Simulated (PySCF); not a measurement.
# Geometry relaxation of Si₃O₃F₆

- system: Si₃O₃F₆, SMILES F[Si]1(F)O[Si](F)(F)O[Si](F)(F)O1
- method: PBE0-D3(BJ)/def2-SVP geometry optimisation, gas phase (PySCF 2.14.0)

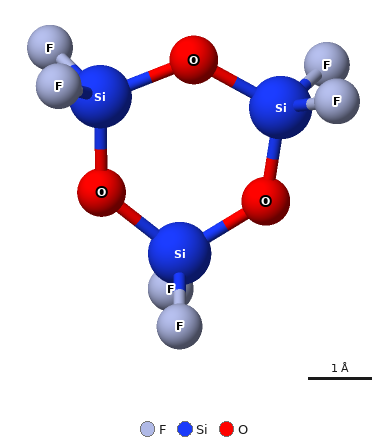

The structure as given in the input (ball-and-stick view, seen at a tilt).

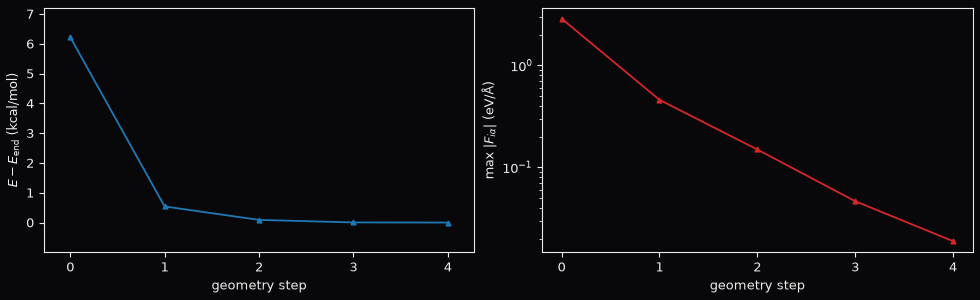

Progress of the relaxation, step by step (steps are counted from 0).

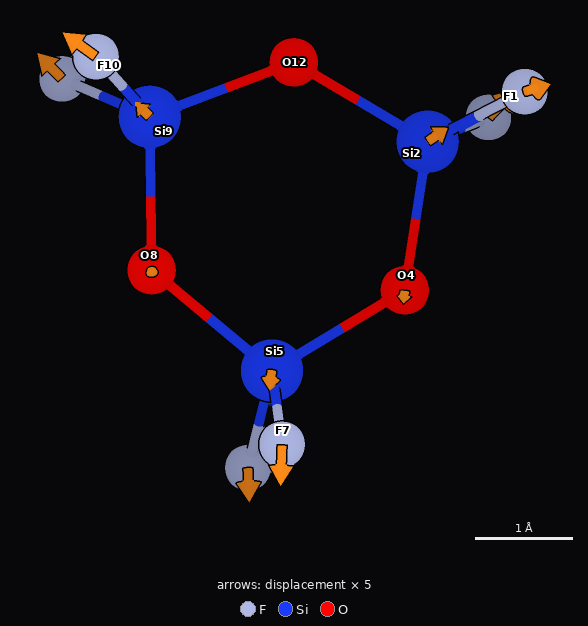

The starting structure with the displacements as orange arrows, magnified 5 times (ball-and-stick view, seen at a tilt). The two geometries are laid on each other by the best rigid fit. Over 4 geometry steps the energy falls by 6.22 kcal/mol. Largest force component: 2.9 eV/Å at the start, 0.019 eV/Å at the end. The largest move after the best rigid fit is that of F7, 0.092 Å. Largest moves by element: F 0.092 Å, Si 0.057 Å, O 0.031 Å. Among the contacts that change: Si2–O4 1.566 → 1.637 Å, O8–Si9 1.592 → 1.638 Å, Si9–F10 1.564 → 1.590 Å, Si2–O12 1.615 → 1.637 Å. Among the angles that change: Si2–O12–Si9 128.8° → 131.9°, O4–Si2–O12 111.2° → 108.1°, F10–Si9–F11 110.7° → 108.1°. (Atoms are counted from 1 in the order of the input.)

These pictures come from the run below.

Input:
```
{"job": {"xc": "PBE0", "basis": "def2-SVP", "d3": "d3bj", "grid": 2, "kind": "geom", "shake": 0.01}, "charge": 0, "multiplicity": 1}
F      1.838339    -2.142328     0.725741
Si     1.184982    -1.133044    -0.334792
F      1.828643    -1.361863    -1.753653
O     -0.352998    -1.406655    -0.442323
Si    -1.617416    -0.423294    -0.161833
F     -2.472679    -0.257491    -1.468169
F     -2.492369    -1.023948     1.001241
O     -1.070011     1.035106     0.295651
Si     0.421495     1.551068     0.502145
F      0.630937     1.993545     1.987546
F      0.662192     2.759676    -0.477259
O      1.477376     0.381643     0.142705
```

The first line tells a small driver script what to run in PySCF; the rest is the geometry in Å.

Launch command:
```bash
OMP_NUM_THREADS=1 python <driver script> task.json out
```

What the program printed:
```
step   0  E = -1691.81041786  max force = 0.056022
step   1  E = -1691.81947050  max force = 0.008949
step   2  E = -1691.82018975  max force = 0.002913
step   3  E = -1691.82032479  max force = 0.000907
step   4  E = -1691.82033154  max force = 0.000367
optimisation converged
```

Trajectory as extended XYZ (Å, eV, eV/Å), 5 frames, from step=0 to step=4:
```
12
Properties=species:S:1:pos:R:3:forces:R:3 step=0 energy=-46036.50635
F     1.8383   -2.1423    0.7257   -0.0956   0.1991  -0.3426
Si    1.1850   -1.1330   -0.3348    2.8808  -0.7768   0.6320
F     1.8286   -1.3619   -1.7536    0.4712  -0.1715  -0.5892
O    -0.3530   -1.4067   -0.4423   -2.5373  -0.4329  -0.1283
Si   -1.6174   -0.4233   -0.1618   -0.1698   0.0125   0.1942
F    -2.4727   -0.2575   -1.4682   -0.5109  -0.0429  -0.6307
F    -2.4924   -1.0239    1.0012   -0.4668  -0.3064   0.3713
O    -1.0700    1.0351    0.2957   -1.2769  -0.4339  -0.0909
Si    0.4215    1.5511    0.5021    0.9694   0.6934  -0.2436
F     0.6309    1.9935    1.9875    0.1814   0.4656   1.0695
F     0.6622    2.7597   -0.4773    0.1969   0.7288  -0.3308
O     1.4774    0.3816    0.1427    0.3578   0.0649   0.0892
12
Properties=species:S:1:pos:R:3:forces:R:3 step=1 energy=-46036.75269
F     1.8979   -2.1660    0.6348    0.0293  -0.1137   0.2657
Si    1.2337   -1.1359   -0.3678    0.0303   0.4602  -0.0365
F     1.9281   -1.3757   -1.7770   -0.0735   0.0793  -0.0969
O    -0.3794   -1.3607   -0.4548   -0.3739  -0.1253  -0.0577
Si   -1.6792   -0.3968   -0.1686    0.3483   0.0335   0.0028
F    -2.5779   -0.2689   -1.4737    0.0806   0.0685  -0.0485
F    -2.6087   -1.0228    0.9586    0.0708   0.0212   0.0844
O    -1.0810    1.0611    0.2947   -0.1904   0.0050  -0.0198
Si    0.4386    1.6440    0.4971    0.0559  -0.3122  -0.0447
F     0.6589    2.1411    1.9908   -0.0188  -0.0879   0.0674
F     0.7014    2.9045   -0.4348   -0.0213  -0.0550  -0.1213
O     1.4640    0.4133    0.1330    0.0626   0.0264   0.0050
12
Properties=species:S:1:pos:R:3:forces:R:3 step=2 energy=-46036.77226
F     1.8858   -2.1566    0.6521   -0.0195  -0.0051   0.0537
Si    1.2293   -1.1289   -0.3663    0.0761   0.1301  -0.0030
F     1.9122   -1.3575   -1.7838   -0.0398   0.0227  -0.0115
O    -0.3841   -1.3650   -0.4586   -0.1498  -0.1265  -0.0461
Si   -1.6718   -0.3945   -0.1701    0.0960  -0.0045  -0.0063
F    -2.5600   -0.2521   -1.4807    0.0233   0.0257  -0.0242
F    -2.5944   -1.0152    0.9658    0.0229   0.0012   0.0325
O    -1.0833    1.0607    0.2954   -0.0820   0.0755   0.0214
Si    0.4387    1.6319    0.4976   -0.0036  -0.0554   0.0021
F     0.6561    2.1195    1.9955   -0.0074  -0.0403   0.0147
F     0.6982    2.8821   -0.4497   -0.0070  -0.0183  -0.0448
O     1.4697    0.4129    0.1350    0.0907  -0.0051   0.0116
12
Properties=species:S:1:pos:R:3:forces:R:3 step=3 energy=-46036.77593
F     1.8734   -2.1532    0.6596   -0.0118   0.0130  -0.0141
Si    1.2258   -1.1257   -0.3664    0.0452  -0.0109   0.0056
F     1.9026   -1.3499   -1.7873   -0.0063  -0.0008   0.0069
O    -0.3886   -1.3702   -0.4647   -0.0244  -0.0466  -0.0208
Si   -1.6672   -0.3916   -0.1721   -0.0157  -0.0099  -0.0038
F    -2.5503   -0.2378   -1.4852   -0.0017   0.0056  -0.0054
F    -2.5858   -1.0118    0.9678   -0.0013  -0.0017   0.0031
O    -1.0848    1.0639    0.2983   -0.0116   0.0372   0.0171
Si    0.4403    1.6259    0.4998   -0.0200   0.0384   0.0098
F     0.6565    2.1054    2.0005    0.0024  -0.0064  -0.0051
F     0.6988    2.8706   -0.4558    0.0023  -0.0025   0.0012
O     1.4755    0.4117    0.1379    0.0428  -0.0155   0.0055
12
Properties=species:S:1:pos:R:3:forces:R:3 step=4 energy=-46036.77612
F     1.8688   -2.1558    0.6583   -0.0038   0.0044  -0.0086
Si    1.2246   -1.1265   -0.3675    0.0183  -0.0063   0.0043
F     1.9017   -1.3497   -1.7882   -0.0009  -0.0023   0.0023
O    -0.3906   -1.3710   -0.4686   -0.0090  -0.0094  -0.0100
Si   -1.6672   -0.3896   -0.1733   -0.0091  -0.0048  -0.0017
F    -2.5499   -0.2308   -1.4863   -0.0014   0.0030  -0.0013
F    -2.5860   -1.0112    0.9659   -0.0016   0.0005  -0.0017
O    -1.0846    1.0655    0.3006    0.0016   0.0086   0.0086
Si    0.4417    1.6250    0.5020   -0.0099   0.0189   0.0024
F     0.6591    2.1020    2.0032    0.0027  -0.0012  -0.0025
F     0.7017    2.8693   -0.4535    0.0026  -0.0012   0.0051
O     1.4769    0.4098    0.1395    0.0105  -0.0103   0.0031
```

Summary:

| quantity | value |
| --- | --- |
| outcome | converged |
| total energy | −1691.820332 hartree |
| dipole moment | 0.01 D |
| point group | D3h |
| hardware | 1 CPU thread, shared host |
| wall time | 2 min |
| peak memory | 1 GiB |

Hardware used: one thread of Arm Neoverse V1. The machine was shared with other jobs.
